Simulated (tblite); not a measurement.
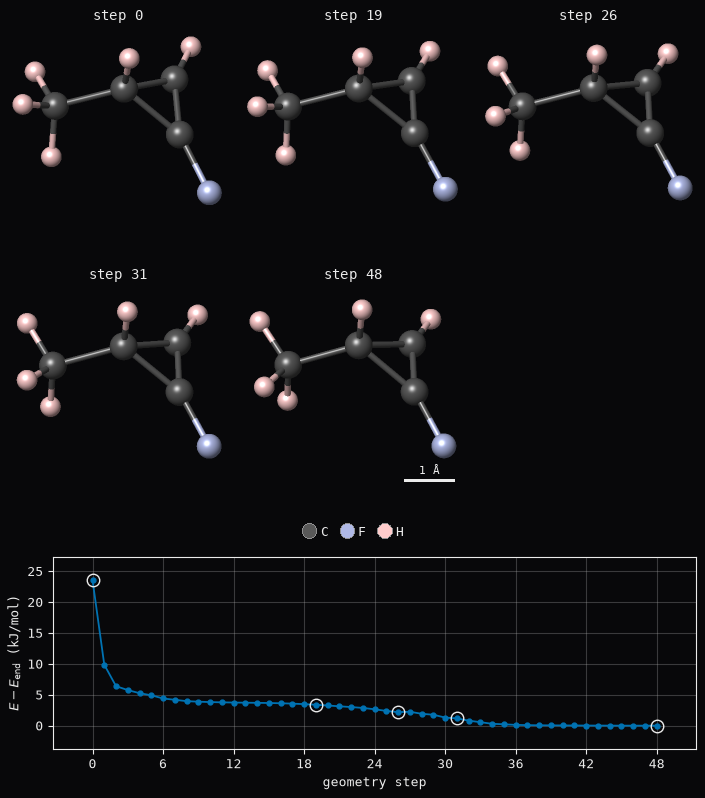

Frames of a relaxation of C4H5F, marked on the history of the run. A ball-and-stick model, seen from a free direction.

These are results of GFN2-xTB geometry optimisation, gas phase in tblite 0.8.0, not measurements. 

Question: What happens along the run?

Answer: Over 48 geometry steps the energy falls by 23.6 kJ/mol. The atom that moves furthest after the best rigid fit is an H atom (0.56 Å). By element the largest moves are H 0.56 Å, F 0.23 Å, C 0.14 Å. Some distances before and after: C–C 1.481 → 1.528 Å, C–F 1.364 → 1.320 Å, C–H 1.098 → 1.061 Å, C–H 1.123 → 1.089 Å. Bond angles that change, for instance: C–C–F 153.5° → 149.1°, C–C–C 63.0° → 66.3°, H–C–H 106.1° → 108.6°. Groups turn about C–C by about 35°. The run took 0.26 s on 1 thread of Arm Neoverse N1 (shared host). From step 0 to 19: an H atom moves most (0.12 Å), energy −20.2 kJ/mol. From step 19 to 26: an H atom moves most (0.22 Å), energy −1.19 kJ/mol. From step 26 to 31: H atoms move most (0.11 Å), energy −1.01 kJ/mol. From step 31 to 48: an H atom moves most (0.17 Å), energy −1.18 kJ/mol.

```json
{"step": "0", "E − E(0), kJ/mol": "0.00"}
{"step": "1", "E − E(0), kJ/mol": "-13.71"}
{"step": "2", "E − E(0), kJ/mol": "-17.18"}
{"step": "3", "E − E(0), kJ/mol": "-17.81"}
{"step": "4", "E − E(0), kJ/mol": "-18.31"}
{"step": "5", "E − E(0), kJ/mol": "-18.65"}
{"step": "6", "E − E(0), kJ/mol": "-19.17"}
{"step": "7", "E − E(0), kJ/mol": "-19.39"}
{"step": "8", "E − E(0), kJ/mol": "-19.60"}
{"step": "9", "E − E(0), kJ/mol": "-19.69"}
{"step": "10", "E − E(0), kJ/mol": "-19.75"}
{"step": "12", "E − E(0), kJ/mol": "-19.83"}
{"step": "14", "E − E(0), kJ/mol": "-19.88"}
{"step": "16", "E − E(0), kJ/mol": "-19.94"}
{"step": "18", "E − E(0), kJ/mol": "-20.09"}
{"step": "20", "E − E(0), kJ/mol": "-20.31"}
{"step": "22", "E − E(0), kJ/mol": "-20.56"}
{"step": "24", "E − E(0), kJ/mol": "-20.92"}
{"step": "26", "E − E(0), kJ/mol": "-21.38"}
{"step": "28", "E − E(0), kJ/mol": "-21.65"}
{"step": "30", "E − E(0), kJ/mol": "-22.26"}
{"step": "32", "E − E(0), kJ/mol": "-22.76"}
{"step": "34", "E − E(0), kJ/mol": "-23.27"}
{"step": "36", "E − E(0), kJ/mol": "-23.44"}
{"step": "38", "E − E(0), kJ/mol": "-23.51"}
{"step": "40", "E − E(0), kJ/mol": "-23.53"}
{"step": "42", "E − E(0), kJ/mol": "-23.55"}
{"step": "44", "E − E(0), kJ/mol": "-23.56"}
{"step": "46", "E − E(0), kJ/mol": "-23.57"}
{"step": "48", "E − E(0), kJ/mol": "-23.57"}
```
